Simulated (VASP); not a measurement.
# Janus WSSe monolayer and its bilayer, part 2 of 5

What are the lattice, gap and band positions of Janus WSSe monolayer, and what does a second sheet change?

VASP 6.6.1, plane waves and PAW; the level of theory is named at each step.

So far, gap on the k-mesh (eV): step 2 (relaxing the monolayer) 1.79; step 3 (a second relaxation) 1.79.

### 4. Vacuum level and density of states

Level of this step: PBE with D3(BJ), no spin polarisation; plane waves and PAW (W, S, Se) (VASP).

A static run writes the electrostatic potential without exchange and correlation (LVHAR), which is flat in the vacuum and gives the level to count from. The dipole correction cancels the field that unlike faces would set up across the vacuum.

Input file INCAR:

```
SYSTEM = WSeS
PREC = Normal
ENCUT = 350
EDIFF = 1E-06
NELM = 120
ISMEAR = 0
SIGMA = 0.03
LREAL = .FALSE.
ALGO = Fast
GGA = PE
IVDW = 12
NBANDS = 15
LASPH = .TRUE.
LORBIT = 11
LWAVE = .FALSE.
LCHARG = .TRUE.
IDIPOL = 3
LDIPOL = .TRUE.
DIPOL = 0.5 0.5 0.5
LVHAR = .TRUE.
LVACPOTAV = .TRUE.
NEDOS = 1500
LELF = .TRUE.
```

Input file POSCAR:

```
WSeS
1.0
    3.2152027298      0.0000000000      0.0000000000
   -1.6076013649      2.7844472423      0.0000000000
    0.0000000000      0.0000000000     22.0000000000
W S Se
1 1 1
Direct
    0.3333333333      0.6666666667      0.4973215071
    0.6666666667      0.3333333333      0.4272469068
    0.6666666667      0.3333333333      0.5754315861
```

Input file KPOINTS:

```
Automatic mesh
0
Gamma
12 12 1
0 0 0
```

Input file KPOINTS_OPT:

```
Line mode
14
Line-mode
Reciprocal
  0.00000000   0.00000000   0.00000000 GAMMA
  0.50000000   0.00000000   0.00000000 M

  0.50000000   0.00000000   0.00000000 M
  0.33333333   0.33333333   0.00000000 K

  0.33333333   0.33333333   0.00000000 K
  0.00000000   0.00000000   0.00000000 GAMMA
```

Potentials, in the order of the species: W, S and Se (PBE family, release 64).

On the command line:

```
mpirun -np 4 vasp_std
```

What it wrote:

```text
[banner, memory and clock lines left out]
running    4 mpi-ranks, on    1 nodes
 distrk:  each k-point on    4 cores,    1 groups
 distr:  one band on    1 cores,    4 groups

 POSCAR found type information on POSCAR W S Se
 POSCAR found :  3 types and       3 ions
 LDA part: xc-table for (Slater+PW92), standard interpolation
|                                                                             |
|           W    W    AA    RRRRR   N    N  II  N    N   GGGG   !!!           |
|           W    W   A  A   R    R  NN   N  II  NN   N  G    G  !!!           |
|           W    W  A    A  R    R  N N  N  II  N N  N  G       !!!           |
|           W WW W  AAAAAA  RRRRR   N  N N  II  N  N N  G  GGG   !            |
|           WW  WW  A    A  R   R   N   NN  II  N   NN  G    G                |
|           W    W  A    A  R    R  N    N  II  N    N   GGGG   !!!           |
|                                                                             |
|     The number of bands has been changed from the values supplied in        |
|     The orbitals not found in the WAVECAR file will be initialized with     |
|     random numbers, which is usually adequate. For correlated               |
|     calculations, however, you should redo the groundstate calculation.     |
|     I found NBANDS = 15. Now, NBANDS = 16.                                  |
|                                                                             |

 POSCAR, INCAR and KPOINTS ok, starting setup
 FFT: planning ... GRIDC
 FFT: planning ... GRID_SOFT
 FFT: planning ... GRID
 WAVECAR not read
 entering main loop
       N       E                     dE             d eps       ncg     rms          rms(c)
DAV:   1     0.104185362476E+03    0.10419E+03   -0.50560E+03   608   0.605E+02
DAV:   2    -0.123260608977E+02   -0.11651E+03   -0.10698E+03   912   0.149E+02
DAV:   3    -0.237015245986E+02   -0.11375E+02   -0.11266E+02   872   0.561E+01
DAV:   4    -0.239000158237E+02   -0.19849E+00   -0.19786E+00   752   0.897E+00
DAV:   5    -0.239050134703E+02   -0.49976E-02   -0.49969E-02   856   0.131E+00    0.255E+01
RMM:   6    -0.228476258751E+02    0.10574E+01   -0.22850E+00   693   0.758E+00    0.998E+00
RMM:   7    -0.226727281078E+02    0.17490E+00   -0.65171E-01   706   0.481E+00    0.622E+00
RMM:   8    -0.226631294582E+02    0.95986E-02   -0.34711E-01   751   0.330E+00    0.146E+00
RMM:   9    -0.226558123277E+02    0.73171E-02   -0.45577E-02   736   0.190E+00    0.954E-01
RMM:  10    -0.226549265597E+02    0.88577E-03   -0.11127E-02   755   0.569E-01    0.723E-01
RMM:  11    -0.226542766827E+02    0.64988E-03   -0.21516E-03   738   0.312E-01    0.588E-01
RMM:  12    -0.226542523196E+02    0.24363E-04   -0.92703E-04   776   0.169E-01    0.175E-01
RMM:  13    -0.226542823137E+02   -0.29994E-04   -0.24550E-04   732   0.105E-01    0.172E-01
RMM:  14    -0.226544172572E+02   -0.13494E-03   -0.13545E-04   765   0.662E-02    0.148E-02
RMM:  15    -0.226546452270E+02   -0.22797E-03   -0.13060E-04   769   0.514E-02    0.683E-02
RMM:  16    -0.226547036086E+02   -0.58382E-04   -0.25740E-05   766   0.320E-02    0.379E-02
RMM:  17    -0.226547760298E+02   -0.72421E-04   -0.11658E-05   736   0.168E-02    0.366E-02
RMM:  18    -0.226547978660E+02   -0.21836E-04   -0.26916E-06   624   0.936E-03    0.172E-02
RMM:  19    -0.226548223568E+02   -0.24491E-04   -0.13096E-06   595   0.509E-03    0.355E-03
RMM:  20    -0.226548318249E+02   -0.94680E-05   -0.71033E-07   592   0.379E-03    0.538E-03
RMM:  21    -0.226548327798E+02   -0.95491E-06   -0.14986E-07   457   0.247E-03
|                                                                             |
|           W    W    AA    RRRRR   N    N  II  N    N   GGGG   !!!           |
|           W    W   A  A   R    R  NN   N  II  NN   N  G    G  !!!           |
|           W    W  A    A  R    R  N N  N  II  N N  N  G       !!!           |
|           W WW W  AAAAAA  RRRRR   N  N N  II  N  N N  G  GGG   !            |
|           WW  WW  A    A  R   R   N   NN  II  N   NN  G    G                |
|           W    W  A    A  R    R  N    N  II  N    N   GGGG   !!!           |
|                                                                             |
|     Did not find any points to average over, which means that no vacuum     |
|     field-free region was found. Please increase the size of  your cell     |
|     in the dimension of the dipole correction to obtain accurate            |
|     workfunction values.                                                    |
|                                                                             |

   1 F= -.23631106E+02 E0= -.23631106E+02  d E =-.801830E-13
 Start KPOINTS_OPT (optional k-point list driver)
k-point batch [1-19\42]
       N       E                     dE             ncg
DAV:   1    -0.309969955601E+03   -0.64582E+04      616
DAV:   2    -0.235562097236E+04   -0.20457E+04      920
DAV:   3    -0.257402700555E+04   -0.21841E+03      880
DAV:   4    -0.257783768792E+04   -0.38107E+01      696
DAV:   5    -0.257793915999E+04   -0.10147E+00      832
DAV:   6    -0.257794304334E+04   -0.38833E-02      784
DAV:   7    -0.257794317264E+04   -0.12930E-03      904
DAV:   8    -0.257794317752E+04   -0.48828E-05      696
DAV:   9    -0.257794317781E+04   -0.29340E-06      624
[...]
k-point batch [39-42\42]
       N       E                     dE             ncg
DAV:   1     0.708009044193E+04   -0.19010E+03      128
DAV:   2     0.670814215399E+04   -0.37195E+03      192
DAV:   3     0.666441289115E+04   -0.43729E+02      184
DAV:   4     0.666354720301E+04   -0.86569E+00      128
DAV:   5     0.666351860626E+04   -0.28597E-01      176
DAV:   6     0.666351689377E+04   -0.17125E-02      176
DAV:   7     0.666351688677E+04   -0.69974E-05      200
DAV:   8     0.666351688661E+04   -0.15543E-06      120
```

Elapsed: 9.8 s, on 4 MPI ranks of Intel Xeon 6975P-C (Granite Rapids), shared host; peak memory 0.6 GiB.

OUTCAR, selected parts (step 4):

```text
The static configuration has the point symmetry C_3v.

 Found     19 irreducible k-points:

   k-points           NKPTS =     19   k-points in BZ     NKDIM =     19   number of bands    NBANDS=     16

   NELECT =      18.0000    total number of electrons

 dipolmoment           0.000000      0.000000     -0.035599 electrons x Angstroem

 E-fermi :  -2.1449

 k-point     1 :       0.0000    0.0000    0.0000
  band No.  band energies     occupation
    ...
      5      -4.9317      2.00000
      6      -4.6005      2.00000
      7      -3.4880      2.00000
      8      -3.4880      2.00000
      9      -2.4608      2.00000
     10       0.7088      0.00000
     11       0.7088      0.00000
     12       0.9615      0.00000
     13       0.9615      0.00000
     14       2.1396      0.00000
    ...

 k-point     2 :       0.0833    0.0000    0.0000
  band No.  band energies     occupation
    ...
      5      -4.8478      2.00000
      6      -4.7350      2.00000
      7      -3.6432      2.00000
      8      -3.5260      2.00000
      9      -2.4933      2.00000
     10       0.5033      0.00000
     11       0.5925      0.00000
     12       0.7540      0.00000
     13       0.9845      0.00000
     14       2.3690      0.00000
    ...

 Edisp (eV)   -0.97627

  Total      -0.01752    -0.01752    -0.06766     0.00000    -0.00000     0.00000
  in kB      -0.14252    -0.14252    -0.55039     0.00000    -0.00000     0.00000
  external pressure =       -0.28 kB  Pullay stress =        0.00 kB

 POSITION                                       TOTAL-FORCE (eV/Angst)
 -----------------------------------------------------------------------------------
     -0.00000      1.85630     10.94107         0.000000      0.000000      0.001167
      1.60760      0.92815      9.39943        -0.000000     -0.000000     -0.001091
      1.60760      0.92815     12.65949         0.000000      0.000000     -0.000076
 -----------------------------------------------------------------------------------
    total drift:                                0.000002      0.000003     -0.000250

  FREE ENERGIE OF THE ION-ELECTRON SYSTEM (eV)
  ---------------------------------------------------
  free  energy   TOTEN  =       -23.6311060637 eV

  energy  without entropy=      -23.6311060637  energy(sigma->0) =      -23.63110606

 vacuum level on the upper side and lower side of the slab         2.737         3.457

[... 8 parts as in an earlier step ...]

[... 5 further parts left out ...]
```

This step gave:

```yaml
electronic_cycles: 21
fermi_energy: -2.145 eV
least_gap_on_mesh_and_path: 1.788 eV
least_direct_gap_on_mesh_and_path: 1.822 eV
dipole_moment: 0, 0, -0.03560 e·Å
vacuum_levels: 2.737, 3.457 eV
ionisation_potentials_of_the_upper_and_lower_face: 5.022, 5.742 eV
electron_affinities_of_the_upper_and_lower_face: 3.234, 3.954 eV
```

Electronic bands along the path, in eV, zero at the valence-band top; v1 is the highest filled band, c1 the lowest empty one:

```tsv
point	v4	v3	v2	v1	c1	c2	c3	c4
Γ	-2.32	-1.20	-1.20	-0.18	2.99	2.99	3.25	3.25
M	-3.19	-2.20	-0.94	-0.93	2.73	3.02	3.90	4.61
K	-3.81	-3.32	-2.39	0.00	1.82	3.05	3.81	5.36
Γ	-2.32	-1.20	-1.20	-0.18	2.99	2.99	3.25	3.25
```

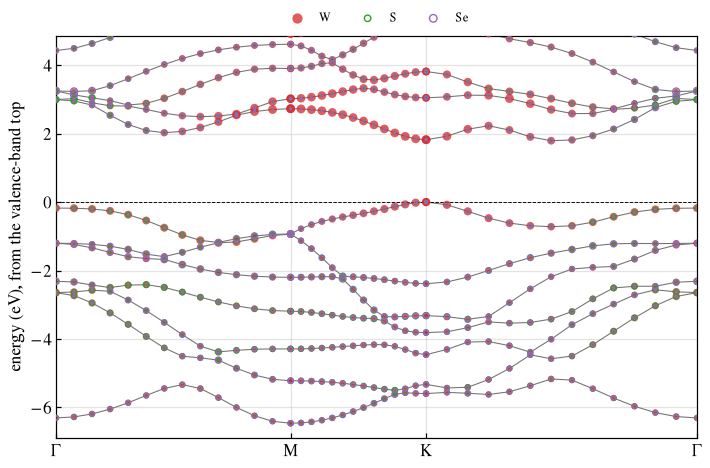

Electronic bands along the path; dots are coloured as in the legend, and their area grows with the weight.

Zero at the Fermi level. Planar average of the electrostatic potential against height:

```tsv
height (Å)	planar average of the electrostatic potential (eV)
0	5.24
1	5.60
2	5.60
3	5.60
4	5.60
5	5.60
6	5.60
7	5.57
8	4.99
9	-7.77
10	-7.19
11	-9.39
12	-6.82
13	-9.39
14	3.86
15	4.83
16	4.88
17	4.88
18	4.88
19	4.88
20	4.88
21	4.88
```

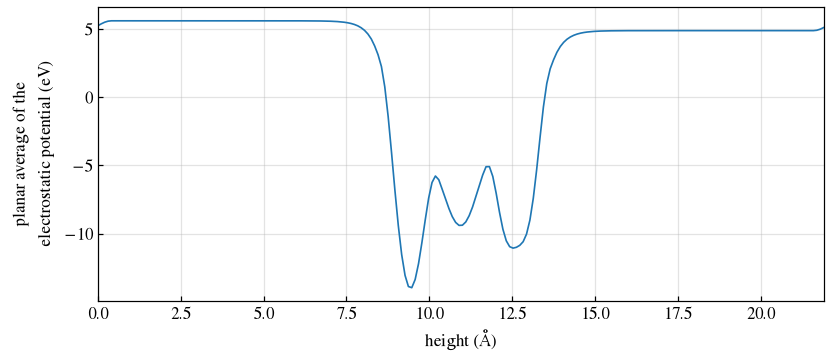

Planar average of the electrostatic potential against height.

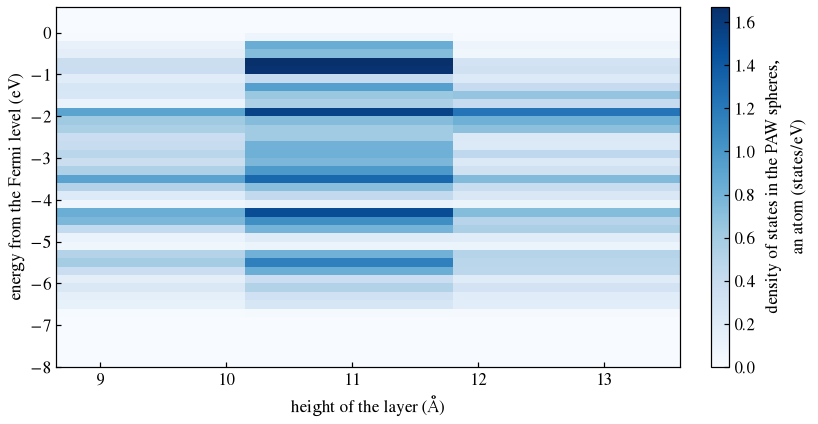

Density of states in the PAW spheres, an atom over height of the layer and energy from the Fermi level.

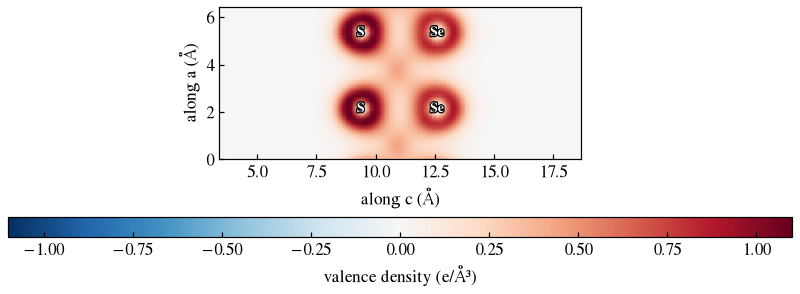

Valence density in the ca plane at fractional y = 0.333, with atoms of S and Se within 0.2 Å of it. It is the smooth field of the valence electrons, not physical close to the nuclei. The far vacuum is left out of the map.

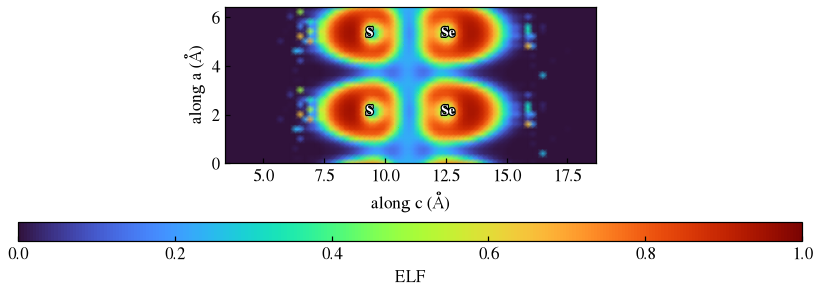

ELF in the ca plane at fractional y = 0.333, with atoms of S and Se within 0.2 Å of it. It is the smooth field of the valence electrons, not physical close to the nuclei. The far vacuum is left out of the map.

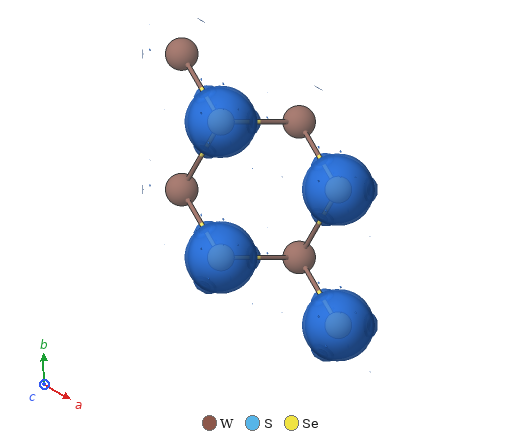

Surface of ELF = 0.85. 2×2×1 cells are drawn. S lies hidden behind other atoms in this view.

The map of layer states is cut here 0.5 eV above the Fermi level, so it leaves out the states above that.

The vacuum level lies 5.02 eV above the highest filled level at the upper face; the two faces differ by 0.72 eV, the step that the slab's dipole of -0.036 e·Å makes.

VASP counts the dipole in electrons times Å, so a positive number points the physical dipole along −c.

The program found no field-free point at its default tolerance, but its printed level agrees with the flat part of the planar average.

### 5. The slab in a field, field -0.1

A field across the slab, with the atoms held, gives the electronic response: the dipole changes linearly with the field, and the energy has a linear term from the slab's own dipole and a quadratic one from its polarisability.

Changes to INCAR since step 4:

```diff
@@ -15,3 +15,4 @@
 LWAVE = .FALSE.
-LCHARG = .TRUE.
+LCHARG = .FALSE.
+KPAR = 4
 IDIPOL = 3
@@ -19,5 +20,2 @@
 DIPOL = 0.5 0.5 0.5
-LVHAR = .TRUE.
-LVACPOTAV = .TRUE.
-NEDOS = 1500
-LELF = .TRUE.
+EFIELD = -0.1
```

POSCAR is that of step 4.

KPOINTS is that of step 4.

On the command line:

```
mpirun -np 4 vasp_std
```

What it wrote:

```text
[... set-up lines as in an earlier step ...]
 entering main loop
       N       E                     dE             d eps       ncg     rms          rms(c)
DAV:   1     0.111746395266E+03    0.11175E+03   -0.50105E+03   570   0.646E+02
DAV:   2    -0.108776274067E+02   -0.12262E+03   -0.11413E+03   904   0.157E+02
DAV:   3    -0.236989858202E+02   -0.12821E+02   -0.12704E+02   822   0.613E+01
DAV:   4    -0.239346803494E+02   -0.23569E+00   -0.23498E+00   753   0.104E+01
DAV:   5    -0.239409427880E+02   -0.62624E-02   -0.62610E-02   812   0.152E+00    0.254E+01
RMM:   6    -0.228431374431E+02    0.10978E+01   -0.24025E+00   653   0.819E+00    0.991E+00
RMM:   7    -0.226701549315E+02    0.17298E+00   -0.70646E-01   649   0.526E+00    0.619E+00
RMM:   8    -0.226678621083E+02    0.22928E-02   -0.37173E-01   686   0.359E+00    0.165E+00
RMM:   9    -0.226607769969E+02    0.70851E-02   -0.53281E-02   674   0.209E+00    0.924E-01
RMM:  10    -0.226595106295E+02    0.12664E-02   -0.12461E-02   701   0.624E-01    0.758E-01
RMM:  11    -0.226590395830E+02    0.47105E-03   -0.22816E-03   696   0.319E-01    0.527E-01
RMM:  12    -0.226591193041E+02   -0.79721E-04   -0.93351E-04   731   0.165E-01    0.182E-01
RMM:  13    -0.226591585646E+02   -0.39260E-04   -0.31907E-04   674   0.117E-01    0.154E-01
RMM:  14    -0.226592627855E+02   -0.10422E-03   -0.11339E-04   708   0.679E-02    0.289E-02
RMM:  15    -0.226595566649E+02   -0.29388E-03   -0.14745E-04   734   0.569E-02    0.724E-02
RMM:  16    -0.226595822165E+02   -0.25552E-04   -0.21319E-05   708   0.299E-02    0.543E-02
RMM:  17    -0.226596449795E+02   -0.62763E-04   -0.90266E-06   668   0.142E-02    0.369E-02
RMM:  18    -0.226596829265E+02   -0.37947E-04   -0.22814E-06   558   0.744E-03    0.179E-02
RMM:  19    -0.226597086025E+02   -0.25676E-04   -0.12518E-06   536   0.537E-03    0.509E-04
RMM:  20    -0.226597164682E+02   -0.78657E-05   -0.49278E-07   507   0.340E-03    0.310E-03
RMM:  21    -0.226597187787E+02   -0.23105E-05   -0.14638E-07   367   0.191E-03    0.290E-03
RMM:  22    -0.226597189985E+02   -0.21984E-06   -0.29843E-08   232   0.129E-03
   1 F= -.23635992E+02 E0= -.23635992E+02  d E =-.176044E-21
```

It took 7.6 s on 4 MPI ranks; peak memory 0.74 GiB; 20 s of CPU time.

OUTCAR, selected parts (step 5):

```text
   NELECT =      18.0000    total number of electrons

 dipolmoment           0.000000      0.000000     -0.062088 electrons x Angstroem

 E-fermi :  -2.0829

 k-point     1 :       0.0000    0.0000    0.0000
  band No.  band energies     occupation
    ...
      5      -4.9267      2.00000
      6      -4.5869      2.00000
      7      -3.4797      2.00000
      8      -3.4797      2.00000
      9      -2.4606      2.00000
     10       0.7115      0.00000
     11       0.7115      0.00000
     12       0.9735      0.00000
     13       0.9735      0.00000
     14       2.3050      0.00000
    ...

 Edisp (eV)   -0.97627

  Total      -0.01514    -0.01514    -0.06879     0.00000     0.00000     0.00000
  in kB      -0.12317    -0.12317    -0.55957     0.00000     0.00000     0.00000
  external pressure =       -0.27 kB  Pullay stress =        0.00 kB

 POSITION                                       TOTAL-FORCE (eV/Angst)
 -----------------------------------------------------------------------------------
     -0.00000      1.85630     10.94107        -0.000000      0.000000     -0.004905
      1.60760      0.92815      9.39943         0.000000     -0.000000      0.000672
      1.60760      0.92815     12.65949        -0.000000     -0.000000      0.004233
 -----------------------------------------------------------------------------------
    total drift:                                0.000002      0.000003     -0.000419

  FREE ENERGIE OF THE ION-ELECTRON SYSTEM (eV)
  ---------------------------------------------------
  free  energy   TOTEN  =       -23.6359922825 eV

  energy  without entropy=      -23.6359922825  energy(sigma->0) =      -23.63599228

 vacuum level on the upper side and lower side of the slab         3.331         2.491

[... 8 parts as in an earlier step ...]

[... 9 further parts left out ...]
```

This step gave:

| Item | Value |
| --- | --- |
| electronic cycles | 22 |
| free energy (TOTEN) | -23.64 eV |
| Fermi energy | -2.083 eV |
| dipole moment | 0, 0, -0.06209 e·Å |
| gap on the k-mesh | 1.791 eV |
| least direct gap on the k-mesh | 1.821 eV |

Energy at zero smearing: -23.63599 eV.

### 6. The slab in a field, field 0.1

Changes to INCAR since step 5:

```diff
@@ -20,2 +20,2 @@
 DIPOL = 0.5 0.5 0.5
-EFIELD = -0.1
+EFIELD = 0.1
```

POSCAR is that of step 5.

KPOINTS is that of step 5.

On the command line:

```
mpirun -np 4 vasp_std
```

What it wrote:

```text
[... set-up lines as in an earlier step ...]
 entering main loop
       N       E                     dE             d eps       ncg     rms          rms(c)
DAV:   1     0.111600838852E+03    0.11160E+03   -0.50108E+03   570   0.646E+02
DAV:   2    -0.109721944633E+02   -0.12257E+03   -0.11416E+03   911   0.156E+02
DAV:   3    -0.236490663941E+02   -0.12677E+02   -0.12565E+02   801   0.607E+01
DAV:   4    -0.238839874942E+02   -0.23492E+00   -0.23386E+00   760   0.102E+01
[...]
RMM:  20    -0.226525972760E+02   -0.12799E-04   -0.82109E-07   537   0.435E-03    0.436E-03
RMM:  21    -0.226525987534E+02   -0.14774E-05   -0.15187E-07   399   0.256E-03    0.107E-03
RMM:  22    -0.226525996610E+02   -0.90767E-06   -0.44073E-08   300   0.123E-03
   1 F= -.23628873E+02 E0= -.23628873E+02  d E =-.116088E-17
```

Run time: 8 s. Hardware: 4 MPI ranks; peak memory 0.75 GiB.

Parts of OUTCAR (step 6):

```text
 Edisp (eV)   -0.97627

  Total      -0.01816    -0.01816    -0.06991     0.00000     0.00000     0.00000
  in kB      -0.14770    -0.14770    -0.56873     0.00000     0.00000     0.00000
  external pressure =       -0.29 kB  Pullay stress =        0.00 kB

 POSITION                                       TOTAL-FORCE (eV/Angst)
 -----------------------------------------------------------------------------------
     -0.00000      1.85630     10.94107        -0.000000     -0.000000      0.007288
      1.60760      0.92815      9.39943         0.000000      0.000000     -0.003674
      1.60760      0.92815     12.65949         0.000000      0.000000     -0.003614
 -----------------------------------------------------------------------------------
    total drift:                                0.000002      0.000003     -0.000277

  FREE ENERGIE OF THE ION-ELECTRON SYSTEM (eV)
  ---------------------------------------------------
  free  energy   TOTEN  =       -23.6288729450 eV

  energy  without entropy=      -23.6288729450  energy(sigma->0) =      -23.62887295

[... 2 parts as in an earlier step ...]

[... 1 further part left out ...]
[key lines of the parts left out:]
E-fermi :  -2.1218
```

Numbers from this step:

```yaml
free_energy_toten: -23.63 eV
fermi_energy: -2.122 eV
dipole_moment: 0, 0, -0.009115 e·Å
gap_on_the_k_mesh: 1.784 eV
least_direct_gap_on_the_k_mesh: 1.823 eV
```

Energy at zero smearing: -23.62887 eV.

[end of part 2 of 5]

[Lines on the potential files, build, host, timing and source positions are cut from VASP's logs without a mark.]

[Logs are printed without paths, hosts, clocks, repeated set-up lines and the standing remarks that a program may print on its own settings, such as how far it seeks lower states.]

[Hosts, paths, dates, database ids (printed as entryN), source tags and the programs' standing remarks are cut or masked in the printed files.]

[Runs that stopped without an error message from VASP are left out.]

[In band tables of VASP the shares of atoms and orbitals are scaled to a sum of 1 inside the atoms' spheres.]
